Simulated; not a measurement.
# HfBr3: a trial structure relaxed, part 2 of 3

Where does this trial cell of HfBr3 go when cell and atoms are let free?

DFT PBE, scalar-relativistic, plane waves, PAW. The steps go on from the part before.

**3. Rough relaxation on the coarse mesh**

input.yaml, as its differences from that of step 2:

```diff
@@ -23 +23,6 @@
   eigenvalues: true
+relax:
+  adjacent_minimum: "off"
+  f_tol: 0.04
+  max_steps: 70
+  cell: { stress_tol: 0.4 }
```

Command:

```bash
> dft run input.yaml --threads 1 --pin off --max-ram 2560MiB --backend cpu --events-out ev --progress --plain --runs-dir out
```

What it wrote:

```text
Warning: RAYON_NUM_THREADS=1 ignored (pool sized by the plan → 1); use --threads N
Engine: dft, x86_64-unknown-linux-gnu
Pseudopotentials: kind: paw
Pseudopotential: Hf, paw, valence charge 26, recommended cutoff 420 eV (normal), Hf.paw
Pseudopotential: Br, paw, valence charge 7, recommended cutoff 420 eV (normal), Br.paw
Functional definition: PBE
  parameter kappa = 0.804
  parameter beta = 0.06672455060314922
  exchange = pbe_x(kappa = kappa, mu = beta*pi^2/3)
  correlation = pbe_c(beta = beta)
Crystal: 4 atoms, lattice volume = 133.623 Å³
Basis set: ecut = 420 eV, 2637 PW (Γ), exchange–correlation on 80×80×80 points (8 copies of the dense FFT grid, shifted against one another)
Bands: 29, of which v1, the nominal top of the filled ones, is band 24 counted from 1 (23 counted from 0)
Symmetry: 48 space group operations
Space group: Fm-3m (ITA 225), of the structure as read, at distance tolerance 5.1e-5 Å
k-points: 8 of 64
Non-local potential: Hf, projectors of the file, l = 0: 3, l = 1: 2, l = 2: 2, l = 3: 3
Non-local potential: Br, projectors of the file, l = 0: 2, l = 1: 2, l = 2: 2
PAW form: soft (Blöchl's): semilocal exchange-correlation on the pseudo side does not see the compensation charge
PAW one-centre angular grid: Hf, 590 points (default); XC on 64 Gauss nodes
PAW one-centre angular grid: Br, 110 points (default); XC on 64 Gauss nodes
Initial density: superposition of atomic densities (neutral atoms: chi_scale 0, normalization atom), corrected by the library's trained network
Initial wavefunctions: pseudopotential atomic-orbital guess
Functional: x = pbe(κ = 0.804, μ = 0.2195149727645171), c = pbe(β = 0.06672455060314922)
SCF iter   1: F=—  HF=-24069.858533 eV  |F-HF|=—  |Δ(HF+E_count)|=         —  Δρ=9.89e-3  dr2=3.51e-1  ethr=1.77e-3  ⟨swp⟩=4.9  Hψ=836  notcnv=0
preconditioner: auto → Kerker (q_TF=auto, 2.292 Å⁻¹)  [metal: Δε(μ)=0.023 eV  Ē_g=9.537 eV  σ=0.100 eV  W_gap=0.13  n_scr=26 (ndim 8)  ℏωp=20.1 eV  f_vac=0.000  D(μ)=9.09/eV (n_scr^D=112)]
SCF iter   2: F=—  HF=-24069.830271 eV  |F-HF|=—  |Δ(HF+E_count)|=   2.83e-2  Δρ=5.79e-3  dr2=1.20e-1  ethr=7.46e-4  ⟨swp⟩=1.0  Hψ=296  notcnv=0
SCF iter   3: F=—  HF=-24069.816957 eV  |F-HF|=—  |Δ(HF+E_count)|=   1.33e-2  Δρ=9.73e-4  dr2=2.90e-3  ethr=2.55e-4  ⟨swp⟩=1.6  Hψ=243  notcnv=0
SCF iter   4: F=—  HF=-24069.815718 eV  |F-HF|=—  |Δ(HF+E_count)|=   1.24e-3  Δρ=5.97e-4  dr2=4.07e-4  ethr=6.16e-6  ⟨swp⟩=2.0  Hψ=430  notcnv=0
SCF iter   5: F=—  HF=-24069.815978 eV  |F-HF|=—  |Δ(HF+E_count)|=   2.61e-4  Δρ=1.37e-4  dr2=1.76e-5  ethr=8.67e-7  ⟨swp⟩=2.0  Hψ=427  notcnv=0
SCF iter   6: F=—  HF=-24069.815985 eV  |F-HF|=—  |Δ(HF+E_count)|=   6.57e-6  Δρ=4.51e-5  dr2=2.90e-6  ethr=3.74e-8  ⟨swp⟩=2.0  Hψ=420  notcnv=0
SCF iter   7: F=—  HF=-24069.815987 eV  |F-HF|=—  |Δ(HF+E_count)|=   1.53e-6  Δρ=1.27e-5  dr2=3.31e-7  ethr=6.17e-9  ⟨swp⟩=2.2  Hψ=430  notcnv=0
SCF iter   8: F=-24069.815987 eV  HF=-24069.815987 eV  |F-HF|=8.42e-9  |Δ(HF+E_count)|=   1.01e-7  Δρ=3.29e-6  dr2=1.68e-8  ethr=2.13e-10  ⟨swp⟩=5.4  Hψ=924  notcnv=0
SCF 1 converged in 8 iterations: F = -24069.815987 eV  dr2 = 1.68e-8
relax step   1: F+E_penalty+E_count = -24069.81598663 eV  Δ(F+E_penalty+E_count) = +0.000e0 eV  max|allowed force component| = 2.082e-17 eV/Å  Δτ_max = 0.0000 Å  P = -9.550 GPa  Ω = 133.623 Å³  (8 SCF iters, dr2 threshold 1.00e-7 eV, accepted)
Crystal: 4 atoms, lattice volume = 115.018 Å³
Basis set: ecut = 420 eV, 2229 PW (Γ), exchange–correlation on 80×80×80 points (8 copies of the dense FFT grid, shifted against one another)
Initial density: handed on by an earlier stage of this run
Initial wavefunctions: those handed on with the density
iter 1 solved again at ethr=2.87e-3 eV; its pass at ethr=3.10e-3 eV (dr2=1.35e0 eV) is discarded
SCF iter   1: F=—  HF=-24071.098179 eV  |F-HF|=—  |Δ(HF+E_count)|=         —  Δρ=1.85e-2  dr2=1.34e0  ethr=2.87e-3  ⟨swp⟩=1.0  Hψ=1234  notcnv=0
preconditioner: auto → Kerker (q_TF=auto, 2.350 Å⁻¹)  [metal: Δε(μ)=0.034 eV  Ē_g=10.007 eV  σ=0.100 eV  W_gap=0.19  n_scr=26 (ndim 8)  ℏωp=21.6 eV  f_vac=0.000  D(μ)=7.19/eV (n_scr^D=64)]
SCF iter   2: F=—  HF=-24070.974318 eV  |F-HF|=—  |Δ(HF+E_count)|=   1.24e-1  Δρ=1.09e-2  dr2=4.73e-1  ethr=2.85e-3  ⟨swp⟩=1.0  Hψ=232  notcnv=0
SCF iter   3: F=—  HF=-24070.903681 eV  |F-HF|=—  |Δ(HF+E_count)|=   7.06e-2  Δρ=2.55e-3  dr2=2.45e-2  ethr=1.01e-3  ⟨swp⟩=2.2  Hψ=300  notcnv=0
SCF iter   4: F=—  HF=-24070.896223 eV  |F-HF|=—  |Δ(HF+E_count)|=   7.46e-3  Δρ=1.50e-3  dr2=5.39e-3  ethr=5.21e-5  ⟨swp⟩=2.0  Hψ=405  notcnv=0
SCF iter   5: F=—  HF=-24070.896773 eV  |F-HF|=—  |Δ(HF+E_count)|=   5.51e-4  Δρ=8.62e-4  dr2=2.70e-3  ethr=1.15e-5  ⟨swp⟩=2.0  Hψ=431  notcnv=0
SCF iter   6: F=—  HF=-24070.896370 eV  |F-HF|=—  |Δ(HF+E_count)|=   4.03e-4  Δρ=3.09e-4  dr2=3.36e-4  ethr=5.74e-6  ⟨swp⟩=1.8  Hψ=243  notcnv=0
SCF iter   7: F=—  HF=-24070.896320 eV  |F-HF|=—  |Δ(HF+E_count)|=   4.94e-5  Δρ=5.67e-5  dr2=1.03e-5  ethr=7.14e-7  ⟨swp⟩=1.8  Hψ=243  notcnv=0
SCF iter   8: F=-24070.896320 eV  HF=-24070.896320 eV  |F-HF|=5.75e-8  |Δ(HF+E_count)|=   2.75e-7  Δρ=8.42e-6  dr2=6.34e-8  ethr=8.51e-10  ⟨swp⟩=4.5  Hψ=1181  notcnv=0
SCF 2 converged in 8 iterations: F = -24070.896320 eV  dr2 = 6.34e-8
relax step   2: F+E_penalty+E_count = -24070.89632008 eV  Δ(F+E_penalty+E_count) = -1.080e0 eV  max|allowed force component| = 1.411e-16 eV/Å  Δτ_max = 0.0000 Å  P = -8.624 GPa  Ω = 115.018 Å³  energy of the carried Pulay correction = +1.377e-3 eV  (8 SCF iters, dr2 threshold 4.00e-7 eV, accepted)
Crystal: 4 atoms, lattice volume = 98.225 Å³
Basis set: ecut = 420 eV, 1917 PW (Γ), exchange–correlation on 80×80×80 points (8 copies of the dense FFT grid, shifted against one another)
iter 1 solved again at ethr=2.59e-3 eV; its pass at ethr=3.10e-3 eV (dr2=1.22e0 eV) is discarded
SCF iter   1: F=—  HF=-24071.847502 eV  |F-HF|=—  |Δ(HF+E_count)|=         —  Δρ=1.94e-2  dr2=1.21e0  ethr=2.59e-3  ⟨swp⟩=1.0  Hψ=1273  notcnv=0
preconditioner: auto → Kerker (q_TF=auto, 2.413 Å⁻¹)  [metal: Δε(μ)=0.035 eV  Ē_g=10.538 eV  σ=0.100 eV  W_gap=0.20  n_scr=14 (ndim 8)  ℏωp=23.4 eV  f_vac=0.000  D(μ)=5.70/eV (n_scr^D=58)]
SCF iter   2: F=—  HF=-24071.720877 eV  |F-HF|=—  |Δ(HF+E_count)|=   1.27e-1  Δρ=1.18e-2  dr2=4.59e-1  ethr=2.58e-3  ⟨swp⟩=1.0  Hψ=232  notcnv=0
SCF iter   3: F=—  HF=-24071.640886 eV  |F-HF|=—  |Δ(HF+E_count)|=   8.00e-2  Δρ=2.67e-3  dr2=2.12e-2  ethr=9.77e-4  ⟨swp⟩=2.0  Hψ=316  notcnv=0
SCF iter   4: F=—  HF=-24071.632363 eV  |F-HF|=—  |Δ(HF+E_count)|=   8.52e-3  Δρ=1.60e-3  dr2=4.41e-3  ethr=4.50e-5  ⟨swp⟩=2.4  Hψ=411  notcnv=0
SCF iter   5: F=—  HF=-24071.632695 eV  |F-HF|=—  |Δ(HF+E_count)|=   3.33e-4  Δρ=7.45e-4  dr2=1.61e-3  ethr=9.38e-6  ⟨swp⟩=2.0  Hψ=428  notcnv=0
SCF iter   6: F=—  HF=-24071.632404 eV  |F-HF|=—  |Δ(HF+E_count)|=   2.92e-4  Δρ=2.09e-4  dr2=1.07e-4  ethr=3.43e-6  ⟨swp⟩=1.8  Hψ=243  notcnv=0
SCF iter   7: F=—  HF=-24071.632407 eV  |F-HF|=—  |Δ(HF+E_count)|=   2.86e-6  Δρ=3.29e-5  dr2=1.20e-6  ethr=2.29e-7  ⟨swp⟩=2.4  Hψ=375  notcnv=0
SCF iter   8: F=-24071.632407 eV  HF=-24071.632407 eV  |F-HF|=2.67e-8  |Δ(HF+E_count)|=   2.70e-7  Δρ=6.18e-6  dr2=4.83e-8  ethr=8.51e-10  ⟨swp⟩=6.5  Hψ=1110  notcnv=0
SCF 3 converged in 8 iterations: F = -24071.632407 eV  dr2 = 4.83e-8
relax step   3: F+E_penalty+E_count = -24071.63240698 eV  Δ(F+E_penalty+E_count) = -7.361e-1 eV  max|allowed force component| = 8.095e-17 eV/Å  Δτ_max = 0.0000 Å  P = -4.664 GPa  Ω = 98.225 Å³  energy of the carried Pulay correction = +2.811e-3 eV  (8 SCF iters, dr2 threshold 4.00e-7 eV, accepted)
Crystal: 4 atoms, lattice volume = 83.888 Å³
Basis set: ecut = 420 eV, 1639 PW (Γ), exchange–correlation on 80×80×80 points (8 copies of the dense FFT grid, shifted against one another)
iter 1 solved again at ethr=2.42e-3 eV; its pass at ethr=3.10e-3 eV (dr2=1.14e0 eV) is discarded
SCF iter   1: F=—  HF=-24071.938163 eV  |F-HF|=—  |Δ(HF+E_count)|=         —  Δρ=2.09e-2  dr2=1.13e0  ethr=2.42e-3  ⟨swp⟩=1.0  Hψ=1291  notcnv=0
preconditioner: auto → none  [insulator: Δε(μ)=0.219 eV  Ē_g=11.231 eV  σ=0.100 eV  W_gap=0.68  n_scr=14 (ndim 8)  ℏωp=25.3 eV  f_vac=0.000  D(μ)=2.58/eV (n_scr^D=14)  ε∞_Penn≈6.1]
SCF iter   2: F=—  HF=-24071.752349 eV  |F-HF|=—  |Δ(HF+E_count)|=   1.86e-1  Δρ=9.12e-3  dr2=1.95e-1  ethr=2.40e-3  ⟨swp⟩=2.0  Hψ=278  notcnv=0
SCF iter   3: F=—  HF=-24071.711665 eV  |F-HF|=—  |Δ(HF+E_count)|=   4.07e-2  Δρ=1.87e-3  dr2=6.14e-3  ethr=4.16e-4  ⟨swp⟩=2.2  Hψ=354  notcnv=0  defer=1
SCF iter   4: F=—  HF=-24071.708836 eV  |F-HF|=—  |Δ(HF+E_count)|=   2.83e-3  Δρ=1.21e-3  dr2=9.55e-4  ethr=1.31e-5  ⟨swp⟩=2.0  Hψ=400  notcnv=0  defer=1
SCF iter   5: F=—  HF=-24071.709100 eV  |F-HF|=—  |Δ(HF+E_count)|=   2.64e-4  Δρ=2.26e-4  dr2=1.19e-4  ethr=2.03e-6  ⟨swp⟩=2.9  Hψ=437  notcnv=0  defer=1
SCF iter   6: F=—  HF=-24071.709056 eV  |F-HF|=—  |Δ(HF+E_count)|=   4.34e-5  Δρ=4.08e-5  dr2=3.16e-6  ethr=2.53e-7  ⟨swp⟩=1.8  Hψ=254  notcnv=0  defer=1
SCF iter   7: F=-24071.709056 eV  HF=-24071.709056 eV  |F-HF|=1.66e-8  |Δ(HF+E_count)|=   3.39e-7  Δρ=5.74e-6  dr2=3.46e-8  ethr=8.51e-10  ⟨swp⟩=7.9  Hψ=1170  notcnv=0
SCF 4 converged in 7 iterations: F = -24071.709056 eV  dr2 = 3.46e-8
relax step   4: F+E_penalty+E_count = -24071.70905597 eV  Δ(F+E_penalty+E_count) = -7.665e-2 eV  max|allowed force component| = 1.041e-16 eV/Å  Δτ_max = 0.0000 Å  P = +4.169 GPa  Ω = 83.888 Å³  energy of the carried Pulay correction = +4.210e-3 eV  (7 SCF iters, dr2 threshold 4.00e-7 eV, accepted)
Crystal: 4 atoms, lattice volume = 90.095 Å³
Basis set: ecut = 420 eV, 1807 PW (Γ), exchange–correlation on 80×80×80 points (8 copies of the dense FFT grid, shifted against one another)
iter 1 solved again at ethr=4.88e-4 eV; its pass at ethr=3.10e-3 eV (dr2=2.29e-1 eV) is discarded
SCF iter   1: F=—  HF=-24071.829271 eV  |F-HF|=—  |Δ(HF+E_count)|=         —  Δρ=8.98e-3  dr2=2.29e-1  ethr=4.88e-4  ⟨swp⟩=1.0  Hψ=1134  notcnv=0
preconditioner: auto → Kerker (q_TF=auto, 2.448 Å⁻¹)  [metal: Δε(μ)=0.097 eV  Ē_g=11.131 eV  σ=0.100 eV  W_gap=0.47  n_scr=14 (ndim 8)  ℏωp=24.4 eV  f_vac=0.000  D(μ)=3.23/eV (n_scr^D=26)]
SCF iter   2: F=—  HF=-24071.785777 eV  |F-HF|=—  |Δ(HF+E_count)|=   4.35e-2  Δρ=4.06e-3  dr2=4.56e-2  ethr=4.87e-4  ⟨swp⟩=2.0  Hψ=274  notcnv=0
SCF iter   3: F=—  HF=-24071.775384 eV  |F-HF|=—  |Δ(HF+E_count)|=   1.04e-2  Δρ=1.31e-3  dr2=2.85e-3  ethr=9.70e-5  ⟨swp⟩=2.0  Hψ=352  notcnv=0
SCF iter   4: F=—  HF=-24071.773499 eV  |F-HF|=—  |Δ(HF+E_count)|=   1.88e-3  Δρ=9.91e-4  dr2=9.12e-4  ethr=6.06e-6  ⟨swp⟩=2.0  Hψ=420  notcnv=0
SCF iter   5: F=—  HF=-24071.773518 eV  |F-HF|=—  |Δ(HF+E_count)|=   1.93e-5  Δρ=2.29e-4  dr2=1.37e-4  ethr=1.94e-6  ⟨swp⟩=2.0  Hψ=415  notcnv=0
SCF iter   6: F=—  HF=-24071.773490 eV  |F-HF|=—  |Δ(HF+E_count)|=   2.87e-5  Δρ=6.18e-5  dr2=2.74e-6  ethr=2.91e-7  ⟨swp⟩=2.1  Hψ=365  notcnv=0
SCF iter   7: F=—  HF=-24071.773491 eV  |F-HF|=—  |Δ(HF+E_count)|=   1.37e-6  Δρ=2.57e-5  dr2=1.84e-6  ethr=8.51e-10  ⟨swp⟩=8.0  Hψ=1248  notcnv=0
SCF iter   8: F=-24071.773491 eV  HF=-24071.773491 eV  |F-HF|=2.39e-8  |Δ(HF+E_count)|=   3.38e-7  Δρ=3.58e-6  dr2=2.20e-8  ethr=8.51e-10  ⟨swp⟩=3.9  Hψ=895  notcnv=0
SCF 5 converged in 8 iterations: F = -24071.773491 eV  dr2 = 2.20e-8
relax step   5: F+E_penalty+E_count = -24071.77349057 eV  Δ(F+E_penalty+E_count) = -6.443e-2 eV  max|allowed force component| = 1.457e-16 eV/Å  Δτ_max = 0.0000 Å  P = -0.503 GPa  Ω = 90.095 Å³  energy of the carried Pulay correction = +3.582e-3 eV  (8 SCF iters, dr2 threshold 4.00e-7 eV, accepted)
Crystal: 4 atoms, lattice volume = 89.363 Å³
iter 1 solved again at ethr=6.89e-6 eV; its pass at ethr=3.10e-3 eV (dr2=3.24e-3 eV) is discarded
SCF iter   1: F=—  HF=-24071.775393 eV  |F-HF|=—  |Δ(HF+E_count)|=         —  Δρ=1.01e-3  dr2=2.92e-3  ethr=6.89e-6  ⟨swp⟩=2.0  Hψ=1008  notcnv=0
preconditioner: auto → Kerker (q_TF=auto, 2.451 Å⁻¹)  [metal: Δε(μ)=0.120 eV  Ē_g=11.053 eV  σ=0.100 eV  W_gap=0.46  n_scr=14 (ndim 8)  ℏωp=24.5 eV  f_vac=0.000  D(μ)=3.42/eV (n_scr^D=26)]
SCF iter   2: F=—  HF=-24071.774871 eV  |F-HF|=—  |Δ(HF+E_count)|=   5.22e-4  Δρ=4.10e-4  dr2=4.60e-4  ethr=6.21e-6  ⟨swp⟩=1.6  Hψ=240  notcnv=0
SCF iter   3: F=—  HF=-24071.774766 eV  |F-HF|=—  |Δ(HF+E_count)|=   1.04e-4  Δρ=1.54e-4  dr2=4.49e-5  ethr=9.80e-7  ⟨swp⟩=2.0  Hψ=343  notcnv=0
SCF iter   4: F=—  HF=-24071.774748 eV  |F-HF|=—  |Δ(HF+E_count)|=   1.83e-5  Δρ=1.05e-4  dr2=1.13e-5  ethr=9.56e-8  ⟨swp⟩=2.0  Hψ=401  notcnv=0
SCF iter   5: F=-24071.774748 eV  HF=-24071.774748 eV  |F-HF|=1.50e-8  |Δ(HF+E_count)|=   3.49e-7  Δρ=1.80e-5  dr2=2.39e-7  ethr=8.51e-10  ⟨swp⟩=5.0  Hψ=1278  notcnv=0
SCF 6 converged in 5 iterations: F = -24071.774748 eV  dr2 = 2.39e-7
relax step   6: F+E_penalty+E_count = -24071.77474787 eV  Δ(F+E_penalty+E_count) = -1.257e-3 eV  max|allowed force component| = 1.619e-16 eV/Å  Δτ_max = 0.0000 Å  P = -0.014 GPa  Ω = 89.363 Å³  energy of the carried Pulay correction = +3.655e-3 eV  (5 SCF iters, dr2 threshold 4.00e-7 eV, accepted)
Basis set: ecut = 420 eV, 1807 PW (Γ), exchange–correlation on 72×72×72 points (8 copies of the dense FFT grid, shifted against one another)
Initial wavefunctions: pseudopotential atomic-orbital guess (no wavefunctions were taken with the density)
iter 1 solved again at ethr=6.37e-8 eV; its pass at ethr=3.10e-3 eV (dr2=2.99e-5 eV) is discarded
SCF iter   1: F=—  HF=-24071.771558 eV  |F-HF|=—  |Δ(HF+E_count)|=         —  Δρ=1.89e-4  dr2=4.11e-6  ethr=6.37e-8  ⟨swp⟩=4.9  Hψ=1723  notcnv=0
preconditioner: auto → Kerker (q_TF=auto, 2.451 Å⁻¹)  [metal: Δε(μ)=0.072 eV  Ē_g=11.091 eV  σ=0.100 eV  W_gap=0.35  n_scr=14 (ndim 8)  ℏωp=24.5 eV  f_vac=0.000  D(μ)=3.38/eV (n_scr^D=26)]
SCF iter   2: F=—  HF=-24071.771547 eV  |F-HF|=—  |Δ(HF+E_count)|=   1.10e-5  Δρ=1.25e-4  dr2=5.41e-6  ethr=8.75e-9  ⟨swp⟩=2.2  Hψ=438  notcnv=0
SCF iter   3: F=—  HF=-24071.771549 eV  |F-HF|=—  |Δ(HF+E_count)|=   2.39e-6  Δρ=6.93e-5  dr2=1.01e-6  ethr=8.75e-9  ⟨swp⟩=2.0  Hψ=398  notcnv=0
SCF iter   4: F=—  HF=-24071.771551 eV  |F-HF|=—  |Δ(HF+E_count)|=   1.67e-6  Δρ=2.01e-5  dr2=9.03e-8  ethr=2.15e-9  ⟨swp⟩=2.1  Hψ=423  notcnv=0
SCF iter   5: F=—  HF=-24071.771551 eV  |F-HF|=—  |Δ(HF+E_count)|=   1.62e-7  Δρ=4.35e-6  dr2=7.41e-9  ethr=1.92e-10  ⟨swp⟩=2.0  Hψ=425  notcnv=0
SCF iter   6: F=-24071.771551 eV  HF=-24071.771551 eV  |F-HF|=1.75e-10  |Δ(HF+E_count)|=   6.31e-9  Δρ=5.99e-7  dr2=2.38e-10  ethr=5.45e-12  ⟨swp⟩=5.1  Hψ=937  notcnv=0
SCF 7 converged in 6 iterations: F = -24071.771551 eV  dr2 = 2.38e-10
relax step   7: F+E_penalty+E_count = -24071.77155109 eV  Δ(F+E_penalty+E_count) = +3.197e-3 eV  max|allowed force component| = 1.226e-16 eV/Å  Δτ_max = 0.0000 Å  P = -0.024 GPa  Ω = 89.363 Å³  stress off target by 2.37e-2 GPa  SCF on the basis re-selected at this cell (its energy is not comparable with the rows above)  (6 SCF iters)
basis re-selected at this cell: Δ(F+E_penalty+E_count) = +3.197e-3 eV, ΔP = -0.010 GPa vs the last step (what re-selecting the basis moved, of the pressure what is left beyond the Pulay correction that the steps carried, after the strain that the cell walked since its last selection, with what the two solves' SCF thresholds leave and, on support functions, any second-order correction that the steps lacked; it is no measure of the basis error at this ecutwfc). The dense FFT grid was sized anew with the basis: this SCF ran on 36×36×36 points, the steps before it on 40×40×40, so part of this shift can come from that change (see relax.cell in the input reference). This SCF's stress stands 2.37e-2 GPa from its target on what of the cell is left free (relax.cell.stress_tol is 4.00e-1 GPa) and its largest allowed force component is 1.23e-16 eV/Å (relax.f_tol is 4.00e-2 eV/Å): within both
SCF converged after 6 iterations
Free energy (F): -24071.771551 eV
Harris-Foulkes:  -24071.771551 eV  (|F-HF|=1.75e-10)
Internal energy: -24071.754630 eV  (E = F + TS)
E sigma→0 (E₀):  -24071.763090 eV
Entropy (-TS):   -0.016921 eV (-4.230 meV/atom)
Fermi energy:    11.972560 eV
--- Per-component energies (eV) ---
  E_band       = -157.685004
  E_kinetic    = 817.547282
  E_local      = -7255.657088  (includes V_loc(G=0)·N_el)
  E_nonlocal   = -1034.603454
  E_hartree    = 3245.118966
  E_xc         = -1089.701229
  E_vxc        = -572.618531  (∫ρ·V_xc dr)
  E_paw        = -13663.947663  (= ΣΔE_a)
  E_vpaw       = 1397.408835  (= ΣTr[D̂ρ^β])
  E_aug_tail   = -0.000001  (compensation charges beyond the density's cutoff)
  E_ewald      = -5090.511442
  E_smearing   = -0.016921  (= −TS)
  E_closure    = 0.000000  (closes the sum)
  Σ components = -24071.771551   (vs F -24071.771551, Δ=0.00e0)
--- Forces (eV/Å), atoms counted from 1 ---
  atom   1  Hf     0.00000000    -0.00000000    -0.00000000
  atom   2  Br    -0.00000000     0.00000000     0.00000000
  atom   3  Br     0.00000000     0.00000000     0.00000000
  atom   4  Br    -0.00000000    -0.00000000     0.00000000
  max |Σ_I F_I| component: 6.48e-17 eV/Å
--- Stress (GPa, compression-positive) ---
       -0.023740      -0.000000      -0.000000
       -0.000000      -0.023740       0.000000
       -0.000000      -0.000000      -0.023740
  P = ⅓ Tr σ = -0.0237 GPa (-0.237 kbar)
--- Band table (eV; the first three rows and the last of 8) ---
  k-point 0: bands = ["-52.7865", "-21.3247", "-21.3247", "-21.3247", "-6.1081", "-4.3518", "-2.8988", "-2.7716", "-2.7716", "-2.7716", "-2.7707", "-2.7571", "-2.7571", "-2.7571", "5.5452", "5.5452", "5.5452", "6.7409", "6.7409", "6.7409", "9.0607", "9.0607", "9.0607", "11.0539", "11.0539", "11.8286", "13.9899", "13.9899", "13.9899"]
  k-point 1: bands = ["-52.7864", "-21.3276", "-21.3251", "-21.3251", "-5.8020", "-4.5315", "-3.1822", "-2.7829", "-2.7721", "-2.7721", "-2.7716", "-2.7566", "-2.7566", "-2.7448", "5.3839", "5.4473", "5.4473", "6.6917", "6.6917", "7.1736", "8.8639", "9.0498", "9.0498", "11.9018", "11.9018", "13.0052", "13.6684", "13.8526", "13.8526"]
  k-point 2: bands = ["-52.7864", "-21.3305", "-21.3255", "-21.3255", "-5.1935", "-4.9897", "-3.4758", "-2.7916", "-2.7727", "-2.7727", "-2.7715", "-2.7561", "-2.7561", "-2.7418", "5.1653", "5.3200", "5.3200", "6.7253", "6.7253", "7.3184", "9.0583", "9.0583", "9.8026", "12.4086", "12.7699", "12.7699", "13.7903", "13.7903", "13.9153"]
  k-point 7: bands = ["-52.7864", "-21.3286", "-21.3286", "-21.3266", "-4.9041", "-4.9041", "-3.9225", "-2.7969", "-2.7726", "-2.7726", "-2.7726", "-2.7554", "-2.7537", "-2.7537", "3.9683", "5.7542", "5.7542", "6.0820", "7.9157", "8.4159", "9.0835", "9.4438", "9.4438", "11.9735", "12.4927", "12.8022", "12.8022", "13.0638", "13.8101"]
--- Relaxed structure (6 steps of the walk, 6 accepted, 1 SCFs on fresh bases) ---
  F+E_penalty+E_count = -24071.77155109 eV   max|allowed force component| = 1.226e-16 eV/Å   (the final SCF, on the basis selected at the relaxed cell)
  cell:  # Å, volume = 89.3630 Å³
    - [-4.4966658160887795e-33, 3.548481989895952, 3.548481989895952]
    - [3.548481989895952, -4.531696504698094e-33, 3.548481989895952]
    - [3.548481989895952, 3.548481989895952, -3.280145746176537e-34]
  atoms:
    - { symbol: Hf, position: [0.5, 0.5, 0.5] }
    - { symbol: Br, position: [1.166804087031305e-34, -1.9628017904721534e-34, -2.091348003450178e-34] }
    - { symbol: Br, position: [0.7499999999999999, 0.7499999999999999, 0.7499999999999999] }
    - { symbol: Br, position: [0.25, 0.25, 0.25] }
```

Run time: 60 s. Hardware: 1 thread of Intel Xeon at 2.50GHz (Skylake/Cascade Lake), shared host; peak memory 0.41 GiB.

The steps of the relaxation:

```
step  E - E(step 1) (eV/cell)  largest force component (eV/Å)  pressure (GPa)  volume (Å³)
   1                   0.0000                          0.0000           -9.55       133.62
   2                  -1.0803                          0.0000           -8.62       115.02
   3                  -1.8164                          0.0000           -4.66        98.22
   4                  -1.8931                          0.0000            4.17        83.89
   5                  -1.9575                          0.0000           -0.50        90.09
   6                  -1.9588                          0.0000           -0.01        89.36
   7                  -1.9556                          0.0000           -0.02        89.36
```

Step 1 is the start. Step 7 repeats the geometry before it on a plane-wave basis chosen anew for that cell, so its energy need not be comparable with the rows above.

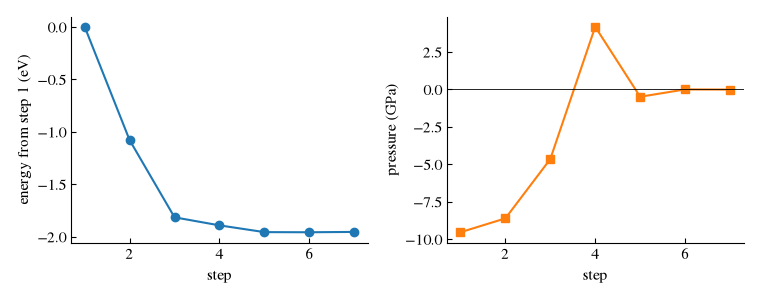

Energy and pressure along the relaxation.

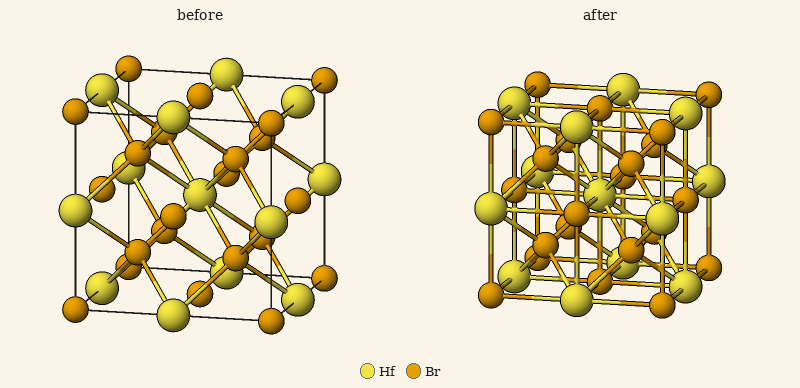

The structure before (left) and after (right) the relaxation, drawn at the same scale.

Lengths and angles in the start's conventional setting:

|  | before | after | change |
| --- | --- | --- | --- |
| a (Å) | 8.115 | 7.097 | -12.6 % |
| b (Å) | 8.115 | 7.097 | -12.6 % |
| c (Å) | 8.115 | 7.097 | -12.6 % |
| volume (Å³/atom) | 33.41 | 22.34 | -33.1 % |
| shortest distance (Å) | 3.514 | 3.073 | -12.6 % |
| space group (0.01 Å) | Fm-3m | Fm-3m | same |

Forces and stress were held to the start's 48 operations: a distortion of lower symmetry was not tested.

(Part 2 of 3 ends here.)
